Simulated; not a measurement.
# IrC: which structure is lowest, part 2 of 4

Which of 2 starting structures gives the lowest energy for IrC? Each is relaxed alike.

DFT PBE, scalar-relativistic, plane waves, PAW. The steps go on from the part before.

### Step 4. The relaxation (candidate A)

Input file input.yaml:

```yaml
crystal:
  lattice:
    - [3.2698420694, 0.0, 0.0]
    - [0.0, 3.2698420694, 0.0]
    - [0.0, 0.0, 4.4004381735]
  atoms:
    - { symbol: Ir, position: [0.0, 0.5, 0.2717256681] }
    - { symbol: Ir, position: [0.5, 0.0, 0.7282743319] }
    - { symbol: C, position: [0.0, 0.0, 0.0] }
    - { symbol: C, position: [0.5, 0.5, 0.0] }
basis:
  ecutwfc: 420
kpoints:
  mp_grid: { grid: [14, 14, 10] }
hamiltonian:
  xc: pbe
scf:
  occupations: { method: gaussian, width: 0.1 }
output:
  forces: true
  stress: true
  eigenvalues: true
relax:
  adjacent_minimum: "off"
  f_tol: 0.01
  max_steps: 80
  cell: { stress_tol: 0.05 }
```

The run is started by

```console
> dft run input.yaml --threads 1 --pin off --max-ram 2560MiB --backend cpu --events-out ev --progress --plain --runs-dir out
```

What it wrote:

```text
Warning: RAYON_NUM_THREADS=1 ignored (pool sized by the plan → 1); use --threads N
Engine: dft, x86_64-unknown-linux-gnu
Pseudopotentials: kind: paw
Pseudopotential: Ir, paw, valence charge 17, recommended cutoff 420 eV (normal), Ir.paw
Pseudopotential: C, paw, valence charge 4, recommended cutoff 420 eV (normal), C.paw
Functional definition: PBE
  parameter kappa = 0.804
  parameter beta = 0.06672455060314922
  exchange = pbe_x(kappa = kappa, mu = beta*pi^2/3)
  correlation = pbe_c(beta = beta)
Crystal: 4 atoms, lattice volume = 47.049 Å³
Basis set: ecut = 420 eV, 919 PW (Γ), exchange–correlation on 48×48×60 points (8 copies of the dense FFT grid, shifted against one another)
Bands: 26, of which v1, the nominal top of the filled ones, is band 21 counted from 1 (20 counted from 0)
Symmetry: 16 space group operations
Space group: P4/nmm (ITA 129), of the structure as read, at distance tolerance 3.6e-5 Å
k-points: 216 of 1960
Non-local potential: Ir, projectors of the file, l = 0: 3, l = 1: 2, l = 2: 2, l = 3: 1
Non-local potential: C, projectors of the file, l = 0: 2, l = 1: 2, l = 2: 1
PAW form: soft (Blöchl's): semilocal exchange-correlation on the pseudo side does not see the compensation charge
PAW one-centre angular grid: Ir, 590 points (default); XC on 64 Gauss nodes
PAW one-centre angular grid: C, 110 points (default); XC on 64 Gauss nodes
Initial density: superposition of atomic densities (neutral atoms: chi_scale 0, normalization atom), corrected by the library's trained network
Initial wavefunctions: pseudopotential atomic-orbital guess
Functional: x = pbe(κ = 0.804, μ = 0.2195149727645171), c = pbe(β = 0.06672455060314922)
SCF iter   1: F=—  HF=-24368.585951 eV  |F-HF|=—  |Δ(HF+E_count)|=         —  Δρ=1.29e-2  dr2=2.48e-2  ethr=1.77e-3  ⟨swp⟩=5.6  Hψ=22279  notcnv=0
preconditioner: auto → Kerker (q_TF=auto, 2.677 Å⁻¹)  [metal: Δε(μ)=0.004 eV  Ē_g=8.487 eV  σ=0.100 eV  W_gap=0.02  n_scr=14 (ndim 8)  ℏωp=27.6 eV  f_vac=0.000  D(μ)=1.90/eV (n_scr^D=14)]
SCF iter   2: F=—  HF=-24368.587225 eV  |F-HF|=—  |Δ(HF+E_count)|=   1.27e-3  Δρ=7.17e-3  dr2=8.26e-3  ethr=5.90e-5  ⟨swp⟩=1.4  Hψ=7727  notcnv=0  defer=1
SCF iter   3: F=—  HF=-24368.588186 eV  |F-HF|=—  |Δ(HF+E_count)|=   9.61e-4  Δρ=6.73e-4  dr2=1.76e-4  ethr=1.97e-5  ⟨swp⟩=2.8  Hψ=9678  notcnv=0  defer=1
SCF iter   4: F=—  HF=-24368.588186 eV  |F-HF|=—  |Δ(HF+E_count)|=   5.27e-7  Δρ=1.55e-4  dr2=2.12e-5  ethr=4.19e-7  ⟨swp⟩=2.2  Hψ=8193  notcnv=0  defer=1
SCF iter   5: F=—  HF=-24368.588187 eV  |F-HF|=—  |Δ(HF+E_count)|=   1.02e-6  Δρ=5.35e-5  dr2=1.46e-6  ethr=5.05e-8  ⟨swp⟩=2.3  Hψ=7891  notcnv=0  defer=1
SCF iter   6: F=-24368.588188 eV  HF=-24368.588188 eV  |F-HF|=3.13e-8  |Δ(HF+E_count)|=   5.62e-7  Δρ=1.05e-5  dr2=4.12e-8  ethr=2.38e-10  ⟨swp⟩=4.9  Hψ=23822  notcnv=0
SCF 1 converged in 6 iterations: F = -24368.588188 eV  dr2 = 4.12e-8
relax step   1: F+E_penalty+E_count = -24368.58818800 eV  Δ(F+E_penalty+E_count) = +0.000e0 eV  max|allowed force component| = 1.206e-1 eV/Å  Δτ_max = 0.0000 Å  P = +0.217 GPa  Ω = 47.049 Å³  (6 SCF iters, dr2 threshold 1.00e-7 eV, accepted)
Crystal: 4 atoms, lattice volume = 46.466 Å³
Initial density: handed on by an earlier stage of this run
Initial wavefunctions: those handed on with the density
iter 1 solved again at ethr=2.23e-5 eV; its pass at ethr=3.10e-3 eV (dr2=9.35e-3 eV) is discarded
SCF iter   1: F=—  HF=-24368.604083 eV  |F-HF|=—  |Δ(HF+E_count)|=         —  Δρ=4.98e-3  dr2=9.27e-3  ethr=2.23e-5  ⟨swp⟩=2.0  Hψ=29288  notcnv=0
preconditioner: auto → Kerker (q_TF=auto, 2.683 Å⁻¹)  [metal: Δε(μ)=0.018 eV  Ē_g=8.480 eV  σ=0.100 eV  W_gap=0.10  n_scr=14 (ndim 8)  ℏωp=27.8 eV  f_vac=0.000  D(μ)=1.76/eV (n_scr^D=14)]
SCF iter   2: F=—  HF=-24368.603670 eV  |F-HF|=—  |Δ(HF+E_count)|=   4.14e-4  Δρ=2.81e-3  dr2=3.17e-3  ethr=2.21e-5  ⟨swp⟩=1.0  Hψ=5616  notcnv=0
SCF iter   3: F=—  HF=-24368.603449 eV  |F-HF|=—  |Δ(HF+E_count)|=   2.21e-4  Δρ=3.36e-4  dr2=6.55e-5  ethr=7.54e-6  ⟨swp⟩=2.1  Hψ=7264  notcnv=0
SCF iter   4: F=—  HF=-24368.603454 eV  |F-HF|=—  |Δ(HF+E_count)|=   5.09e-6  Δρ=8.42e-5  dr2=2.32e-6  ethr=1.56e-7  ⟨swp⟩=2.0  Hψ=7893  notcnv=0
iter 5 did not close the SCF: its close was put off for the readings that it lacked (scf_convergence_deferred on its scf_iter line)
SCF iter   5: F=-24368.603454 eV  HF=-24368.603454 eV  |F-HF|=2.60e-8  |Δ(HF+E_count)|=   5.33e-7  Δρ=1.32e-5  dr2=5.39e-8  ethr=5.53e-9  ⟨swp⟩=2.1  Hψ=7830  notcnv=0
SCF iter   6: F=-24368.603454 eV  HF=-24368.603454 eV  |F-HF|=1.78e-9  |Δ(HF+E_count)|=   3.18e-8  Δρ=2.86e-6  dr2=2.91e-9  ethr=1.28e-10  ⟨swp⟩=2.0  Hψ=17617  notcnv=0
the search or the solves at the SCF's close seem to have found levels that the self-consistency loop had missed (the run counts 2). By its estimate they hold under 1e-12 electrons; where the run keeps them, the occupations were computed again with them
SCF 2 converged in 6 iterations: F = -24368.603454 eV  dr2 = 2.91e-9
relax step   2: F+E_penalty+E_count = -24368.60345444 eV  Δ(F+E_penalty+E_count) = -1.527e-2 eV  max|allowed force component| = 1.129e-1 eV/Å  Δτ_max = 0.0161 Å  P = +1.743 GPa  Ω = 46.466 Å³  energy of the carried Pulay correction = +1.036e-3 eV  (6 SCF iters, dr2 threshold 4.00e-7 eV, accepted)
Crystal: 4 atoms, lattice volume = 47.212 Å³
Basis set: ecut = 420 eV, 927 PW (Γ), exchange–correlation on 48×48×60 points (8 copies of the dense FFT grid, shifted against one another)
iter 1 solved again at ethr=7.85e-6 eV; its pass at ethr=3.10e-3 eV (dr2=3.30e-3 eV) is discarded
SCF iter   1: F=—  HF=-24368.606104 eV  |F-HF|=—  |Δ(HF+E_count)|=         —  Δρ=3.60e-3  dr2=3.13e-3  ethr=7.85e-6  ⟨swp⟩=2.0  Hψ=27024  notcnv=0
preconditioner: auto → Kerker (q_TF=auto, 2.676 Å⁻¹)  [metal: Δε(μ)=0.002 eV  Ē_g=8.407 eV  σ=0.100 eV  W_gap=0.01  n_scr=18 (ndim 8)  ℏωp=27.6 eV  f_vac=0.000  D(μ)=1.82/eV (n_scr^D=14)]
SCF iter   2: F=—  HF=-24368.605785 eV  |F-HF|=—  |Δ(HF+E_count)|=   3.19e-4  Δρ=2.00e-3  dr2=1.16e-3  ethr=7.45e-6  ⟨swp⟩=1.0  Hψ=5616  notcnv=0
SCF iter   3: F=—  HF=-24368.605581 eV  |F-HF|=—  |Δ(HF+E_count)|=   2.04e-4  Δρ=2.43e-4  dr2=3.02e-5  ethr=2.76e-6  ⟨swp⟩=2.5  Hψ=8595  notcnv=0
SCF iter   4: F=—  HF=-24368.605584 eV  |F-HF|=—  |Δ(HF+E_count)|=   3.44e-6  Δρ=5.42e-5  dr2=8.96e-7  ethr=7.18e-8  ⟨swp⟩=2.0  Hψ=8146  notcnv=0
iter 5 did not close the SCF: its close was put off for the readings that it lacked (scf_convergence_deferred on its scf_iter line)
SCF iter   5: F=-24368.605585 eV  HF=-24368.605585 eV  |F-HF|=3.66e-8  |Δ(HF+E_count)|=   4.26e-7  Δρ=1.23e-5  dr2=6.79e-8  ethr=2.13e-9  ⟨swp⟩=2.4  Hψ=8098  notcnv=0
SCF iter   6: F=-24368.605585 eV  HF=-24368.605585 eV  |F-HF|=1.86e-9  |Δ(HF+E_count)|=   4.20e-8  Δρ=2.89e-6  dr2=3.94e-9  ethr=1.62e-10  ⟨swp⟩=2.0  Hψ=17729  notcnv=0
the search or the solves at the SCF's close seem to have found levels that the self-consistency loop had missed (the run counts 3). By its estimate they hold under 1e-12 electrons; where the run keeps them, the occupations were computed again with them
SCF 3 converged in 6 iterations: F = -24368.605585 eV  dr2 = 3.94e-9
relax step   3: F+E_penalty+E_count = -24368.60558464 eV  Δ(F+E_penalty+E_count) = -2.130e-3 eV  max|allowed force component| = 7.733e-2 eV/Å  Δτ_max = 0.0162 Å  P = -0.609 GPa  Ω = 47.212 Å³  energy of the carried Pulay correction = -2.882e-4 eV  (6 SCF iters, dr2 threshold 4.00e-7 eV, accepted)
Crystal: 4 atoms, lattice volume = 46.986 Å³
iter 1 solved again at ethr=8.91e-7 eV; its pass at ethr=3.10e-3 eV (dr2=3.74e-4 eV) is discarded
SCF iter   1: F=—  HF=-24368.607079 eV  |F-HF|=—  |Δ(HF+E_count)|=         —  Δρ=1.21e-3  dr2=3.89e-4  ethr=8.91e-7  ⟨swp⟩=2.2  Hψ=26416  notcnv=0
preconditioner: auto → Kerker (q_TF=auto, 2.678 Å⁻¹)  [metal: Δε(μ)=0.003 eV  Ē_g=8.427 eV  σ=0.100 eV  W_gap=0.02  n_scr=14 (ndim 8)  ℏωp=27.6 eV  f_vac=0.000  D(μ)=1.78/eV (n_scr^D=14)]
SCF iter   2: F=—  HF=-24368.607044 eV  |F-HF|=—  |Δ(HF+E_count)|=   3.43e-5  Δρ=6.61e-4  dr2=1.34e-4  ethr=8.91e-7  ⟨swp⟩=1.0  Hψ=5619  notcnv=0
SCF iter   3: F=—  HF=-24368.607020 eV  |F-HF|=—  |Δ(HF+E_count)|=   2.41e-5  Δρ=7.50e-5  dr2=4.24e-6  ethr=3.19e-7  ⟨swp⟩=2.3  Hψ=8366  notcnv=0
iter 4 did not close the SCF: its close was put off for the readings that it lacked (scf_convergence_deferred on its scf_iter line)
SCF iter   4: F=-24368.607020 eV  HF=-24368.607020 eV  |F-HF|=1.03e-8  |Δ(HF+E_count)|=   4.25e-7  Δρ=2.81e-5  dr2=2.03e-7  ethr=1.01e-8  ⟨swp⟩=2.0  Hψ=8178  notcnv=0
iter 5 did not close the SCF: its close was put off for the readings that it lacked (scf_convergence_deferred on its scf_iter line)
SCF iter   5: F=-24368.607020 eV  HF=-24368.607020 eV  |F-HF|=4.36e-9  |Δ(HF+E_count)|=   3.79e-8  Δρ=4.63e-6  dr2=8.58e-9  ethr=4.84e-10  ⟨swp⟩=2.4  Hψ=7867  notcnv=0
SCF iter   6: F=-24368.607020 eV  HF=-24368.607020 eV  |F-HF|=2.11e-10  |Δ(HF+E_count)|=   5.13e-9  Δρ=1.05e-6  dr2=5.14e-10  ethr=2.04e-11  ⟨swp⟩=1.6  Hψ=15039  notcnv=0
the search or the solves at the SCF's close seem to have found levels that the self-consistency loop had missed (the run counts 2). By its estimate they hold under 1e-12 electrons; where the run keeps them, the occupations were computed again with them
SCF 4 converged in 6 iterations: F = -24368.607020 eV  dr2 = 5.14e-10
relax step   4: F+E_penalty+E_count = -24368.60701979 eV  Δ(F+E_penalty+E_count) = -1.435e-3 eV  max|allowed force component| = 8.675e-3 eV/Å  Δτ_max = 0.0054 Å  P = +0.010 GPa  Ω = 46.986 Å³  energy of the carried Pulay correction = +1.118e-4 eV  (6 SCF iters, dr2 threshold 4.00e-7 eV, accepted)
Initial wavefunctions: pseudopotential atomic-orbital guess (no wavefunctions were taken with the density)
iter 1 solved again at ethr=1.64e-7 eV; its pass at ethr=3.10e-3 eV (dr2=6.90e-5 eV) is discarded
SCF iter   1: F=—  HF=-24368.607233 eV  |F-HF|=—  |Δ(HF+E_count)|=         —  Δρ=1.89e-4  dr2=1.06e-6  ethr=1.64e-7  ⟨swp⟩=3.0  Hψ=35187  notcnv=0
preconditioner: auto → Kerker (q_TF=auto, 2.678 Å⁻¹)  [metal: Δε(μ)=0.007 eV  Ē_g=8.426 eV  σ=0.100 eV  W_gap=0.04  n_scr=14 (ndim 8)  ℏωp=27.6 eV  f_vac=0.000  D(μ)=1.78/eV (n_scr^D=14)]
SCF iter   2: F=—  HF=-24368.607270 eV  |F-HF|=—  |Δ(HF+E_count)|=   3.68e-5  Δρ=9.78e-5  dr2=2.86e-7  ethr=2.53e-9  ⟨swp⟩=2.2  Hψ=7671  notcnv=0
SCF iter   3: F=—  HF=-24368.607280 eV  |F-HF|=—  |Δ(HF+E_count)|=   1.02e-5  Δρ=3.30e-6  dr2=1.26e-9  ethr=6.80e-10  ⟨swp⟩=2.0  Hψ=8374  notcnv=0
iter 4 did not close the SCF: its close was put off for the readings that it lacked (scf_convergence_deferred on its scf_iter line)
SCF iter   4: F=-24368.607280 eV  HF=-24368.607280 eV  |F-HF|=2.18e-11  |Δ(HF+E_count)|=   1.56e-9  Δρ=3.11e-7  dr2=2.66e-11  ethr=2.99e-12  ⟨swp⟩=2.3  Hψ=9621  notcnv=0
iter 5 did not close the SCF: its close was put off for the readings that it lacked (scf_convergence_deferred on its scf_iter line)
SCF iter   5: F=-24368.607280 eV  HF=-24368.607280 eV  |F-HF|=3.64e-12  |Δ(HF+E_count)|=  4.00e-11  Δρ=7.38e-8  dr2=2.59e-12  ethr=1.00e-12  ⟨swp⟩=1.0  Hψ=5616  notcnv=0
iter 6 did not close the SCF: its close was put off for the readings that it lacked (scf_convergence_deferred on its scf_iter line)
SCF iter   6: F=-24368.607280 eV  HF=-24368.607280 eV  |F-HF|=1.09e-11  |Δ(HF+E_count)|=  3.64e-12  Δρ=2.43e-8  dr2=3.31e-13  ethr=1.00e-12  ⟨swp⟩=1.0  Hψ=5616  notcnv=0
iter 7 did not close the SCF: its close was put off for the readings that it lacked (scf_convergence_deferred on its scf_iter line)
SCF iter   7: F=-24368.607280 eV  HF=-24368.607280 eV  |F-HF|=1.09e-11  |Δ(HF+E_count)|=  7.28e-12  Δρ=5.97e-9  dr2=1.64e-14  ethr=1.00e-12  ⟨swp⟩=1.0  Hψ=5616  notcnv=0
SCF iter   8: F=-24368.607280 eV  HF=-24368.607280 eV  |F-HF|=3.64e-12  |Δ(HF+E_count)|=  7.28e-12  Δρ=9.13e-10  dr2=2.45e-16  ethr=1.00e-12  ⟨swp⟩=1.0  Hψ=12096  notcnv=0
SCF 5 converged in 8 iterations: F = -24368.607280 eV  dr2 = 2.45e-16
relax step   5: F+E_penalty+E_count = -24368.60728020 eV  Δ(F+E_penalty+E_count) = -2.604e-4 eV  max|allowed force component| = 8.531e-3 eV/Å  Δτ_max = 0.0000 Å  P = +0.018 GPa  Ω = 46.986 Å³  stress off target by 4.07e-2 GPa  SCF on the basis re-selected at this cell (its energy is not comparable with the rows above)  (8 SCF iters)
basis re-selected at this cell: Δ(F+E_penalty+E_count) = -2.604e-4 eV, ΔP = +0.008 GPa vs the last step (what re-selecting the basis moved, of the pressure what is left beyond the Pulay correction that the steps carried, after the strain that the cell walked since its last selection, with what the two solves' SCF thresholds leave and, on support functions, any second-order correction that the steps lacked; it is no measure of the basis error at this ecutwfc). This SCF's stress stands 4.07e-2 GPa from its target on what of the cell is left free (relax.cell.stress_tol is 5.00e-2 GPa) and its largest allowed force component is 8.53e-3 eV/Å (relax.f_tol is 1.00e-2 eV/Å): within both
SCF converged after 8 iterations
Free energy (F): -24368.607280 eV
Harris-Foulkes:  -24368.607280 eV  (|F-HF|=3.64e-12)
Internal energy: -24368.598377 eV  (E = F + TS)
E sigma→0 (E₀):  -24368.602829 eV
Entropy (-TS):   -0.008903 eV (-2.226 meV/atom)
Fermi energy:    17.981113 eV
--- Per-component energies (eV) ---
  E_band       = -340.400851
  E_kinetic    = 1417.651825
  E_local      = -3054.730155  (includes V_loc(G=0)·N_el)
  E_nonlocal   = 200.174384
  E_hartree    = 1144.414212
  E_xc         = -629.535147
  E_vxc        = -716.023696  (∫ρ·V_xc dr)
  E_paw        = -18644.531571  (= ΣΔE_a)
  E_vpaw       = -476.301740  (= ΣTr[D̂ρ^β])
  E_aug_tail   = 0.000108  (compensation charges beyond the density's cutoff)
  E_ewald      = -4802.042032
  E_smearing   = -0.008903  (= −TS)
  E_closure    = -0.000000  (closes the sum)
  Σ components = -24368.607280   (vs F -24368.607280, Δ=0.00e0)
--- Forces (eV/Å), atoms counted from 1 ---
  atom   1  Ir     0.00000000     0.00000000     0.00853121
  atom   2  Ir     0.00000000     0.00000000    -0.00853121
  atom   3  C      0.00000000     0.00000000     0.00000000
  atom   4  C      0.00000000     0.00000000     0.00000000
  max |Σ_I F_I| component: 1.11e-16 eV/Å
--- Stress (GPa, compression-positive) ---
        0.040742       0.000000       0.000000
        0.000000       0.040742       0.000000
        0.000000       0.000000      -0.028955
  P = ⅓ Tr σ = 0.0175 GPa (0.175 kbar)
--- Band table (eV; the first three rows and the last of 216) ---
  k-point 0: bands = ["-74.4599", "-74.4490", "-31.4322", "-31.4322", "-31.3915", "-31.3523", "-31.3523", "-31.2472", "3.0102", "7.8726", "10.3957", "10.7195", "10.7195", "11.9781", "15.0699", "15.4488", "15.4978", "15.4978", "16.6771", "17.0678", "17.8895", "19.0703", "19.0703", "19.2438", "22.6841", "22.6841"]
  k-point 1: bands = ["-74.4596", "-74.4492", "-31.4305", "-31.4305", "-31.3881", "-31.3540", "-31.3540", "-31.2508", "3.0547", "7.9008", "10.3121", "10.7307", "10.7307", "11.8913", "14.8659", "15.3371", "15.3371", "15.4822", "16.5896", "17.0225", "18.3650", "19.3423", "19.3423", "19.3831", "22.7077", "22.7077"]
  k-point 2: bands = ["-74.4591", "-74.4498", "-31.4256", "-31.4256", "-31.3785", "-31.3589", "-31.3589", "-31.2614", "3.1760", "7.9787", "10.0704", "10.7610", "10.7610", "11.6672", "14.5637", "14.9815", "14.9815", "15.5802", "16.4025", "16.8937", "19.3780", "19.7544", "20.0223", "20.0223", "22.7632", "22.7632"]
  k-point 215: bands = ["-74.4521", "-74.4521", "-31.4595", "-31.4595", "-31.4230", "-31.4230", "-31.3119", "-31.3119", "6.2965", "6.2965", "10.2126", "10.2126", "13.7871", "13.7871", "14.6900", "14.6900", "15.3720", "15.3720", "15.4028", "15.4028", "17.2519", "17.2519", "20.0704", "20.0704", "23.8442", "23.8442"]
--- Relaxed structure (4 steps of the walk, 4 accepted, 1 SCFs on fresh bases) ---
  F+E_penalty+E_count = -24368.60728020 eV   max|allowed force component| = 8.531e-3 eV/Å   (the final SCF, on the basis selected at the relaxed cell)
  cell:  # Å, volume = 46.9856 Å³
    - [3.3170855882441077, 3.4888376936204334e-34, 0.0]
    - [3.4888376936204334e-34, 3.3170855882441077, 0.0]
    - [0.0, 0.0, 4.2702341770945536]
  atoms:
    - { symbol: Ir, position: [-7.894526829179295e-36, 0.5, 0.27292574864154795] }
    - { symbol: Ir, position: [0.5, 6.812444599861034e-37, 0.7270742513584519] }
    - { symbol: C, position: [1.4092233684145182e-36, -2.065303125393216e-36, -1.971080387429978e-19] }
    - { symbol: C, position: [0.5, 0.5, -1.9710803874299747e-19] }
```

It took 35 s on 1 thread of Intel Xeon 6975P-C (Granite Rapids), shared host; peak memory 0.52 GiB.

Step by step:

```
step  energy from step 1 (eV/cell)  largest force component (eV/Å)  pressure (GPa)  volume (Å³)
   1                        0.0000                          0.1206            0.22        47.05
   2                       -0.0153                          0.1129            1.74        46.47
   3                       -0.0174                          0.0773           -0.61        47.21
   4                       -0.0188                          0.0087            0.01        46.99
   5                       -0.0191                          0.0085            0.02        46.99
```

Step 1 is the start. Step 5 repeats the geometry before it on a plane-wave basis chosen anew for that cell, so its energy need not be comparable with the rows above.

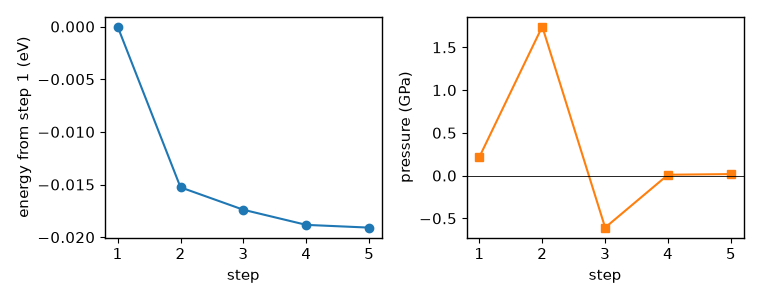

Energy and pressure along the relaxation.

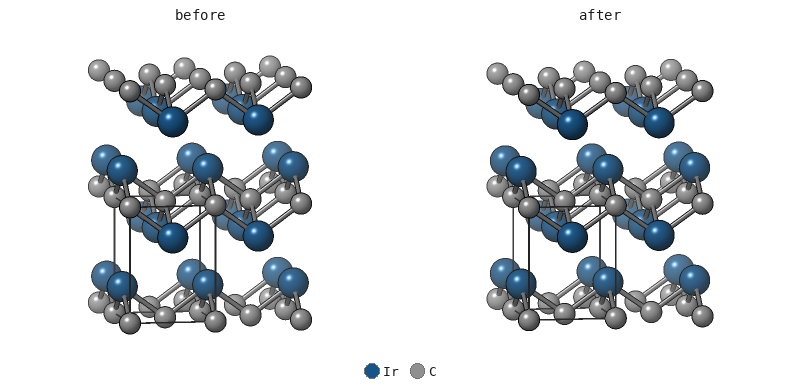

Before and after, at one scale.

|  | before | after | change |
| --- | --- | --- | --- |
| a (Å) | 3.270 | 3.317 | +1.4 % |
| b (Å) | 3.270 | 3.317 | +1.4 % |
| c (Å) | 4.400 | 4.270 | -3.0 % |
| volume (Å³/atom) | 11.76 | 11.75 | -0.1 % |
| shortest distance (Å) | 2.026 | 2.027 | +0.1 % |
| space group (0.01 Å) | P4/nmm | P4/nmm | same |

The run keeps the 16 symmetry operations of the start, so it could not have lowered the symmetry.

### Step 5. Candidate B: caesium chloride type (Pm-3m, No. 221)

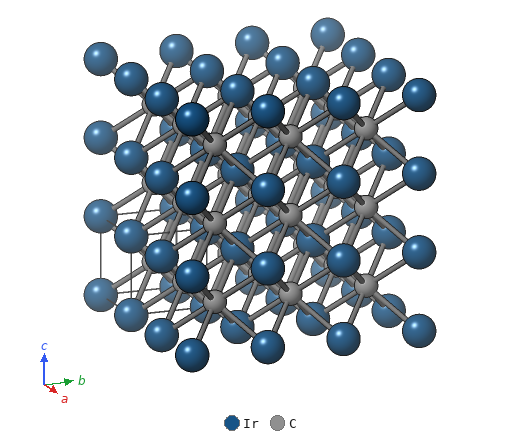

The start of candidate B, seen slightly off an axis (iridium blue, carbon grey); 3×3×3 cells, with atoms on the faces drawn twice.

```xyz
2
Lattice="2.7827 0.0000 0.0000 0.0000 2.7827 0.0000 0.0000 0.0000 2.7827" Properties=species:S:1:pos:R:3 pbc="T T T"
Ir    0.0000    0.0000    0.0000
C     1.3913    1.3913    1.3913
```

### Step 6. Quick check of gap, pressure and forces (candidate B)

Input file input.yaml:

```yaml
crystal:
  lattice:
    - [2.7826810659, 0.0, 0.0]
    - [0.0, 2.7826810659, 0.0]
    - [0.0, 0.0, 2.7826810659]
  atoms:
    - { symbol: Ir, position: [0.0, 0.0, 0.0] }
    - { symbol: C, position: [0.5, 0.5, 0.5] }
basis:
  ecutwfc: 420
kpoints:
  mp_grid: { grid: [6, 6, 6] }
hamiltonian:
  xc: pbe
scf:
  occupations: { method: gaussian, width: 0.1 }
  lower_state_search: "off"
output:
  forces: true
  stress: true
  eigenvalues: true
```

The run is started by

```console
> dft run input.yaml --threads 1 --pin off --max-ram 2560MiB --backend cpu --events-out ev --progress --plain --runs-dir out
```

What it wrote (excerpt; [...] marks lines left out):

```text
[...]
SCF converged after 6 iterations
Free energy (F): -12182.938925 eV
[...]
E sigma→0 (E₀):  -12182.937602 eV
Entropy (-TS):   -0.002645 eV (-1.323 meV/atom)
Fermi energy:    20.699773 eV
[...]
--- Forces (eV/Å), atoms counted from 1 ---
  atom   1  Ir    -0.00000000     0.00000000    -0.00000000
  atom   2  C      0.00000000    -0.00000000     0.00000000
[...]
--- Stress (GPa, compression-positive) ---
      -20.343696       0.000000       0.000000
        0.000000     -20.343696      -0.000000
        0.000000       0.000000     -20.343696
  P = ⅓ Tr σ = -20.3437 GPa (-203.437 kbar)
--- Band table (eV; the first three rows and the last of 20) ---
  k-point 0: bands = ["-72.4999", "-29.2204", "-29.2204", "-29.2204", "5.4724", "14.4918", "14.4918", "19.6595", "19.6595", "19.6595", "20.3028", "20.3028", "20.3028", "25.0702", "36.6142"]
[...]
```

Run time: 0.41 s. Hardware: 1 thread of Intel Xeon 6975P-C (Granite Rapids), shared host; peak memory 0.29 GiB.

Read-out: pressure -20.3 GPa, largest force 0.00 eV/Å, gap on this mesh none (metal). Stress or forces are large, so a loose relaxation on a coarse mesh comes first.

(Part 2 of 4 ends here.)
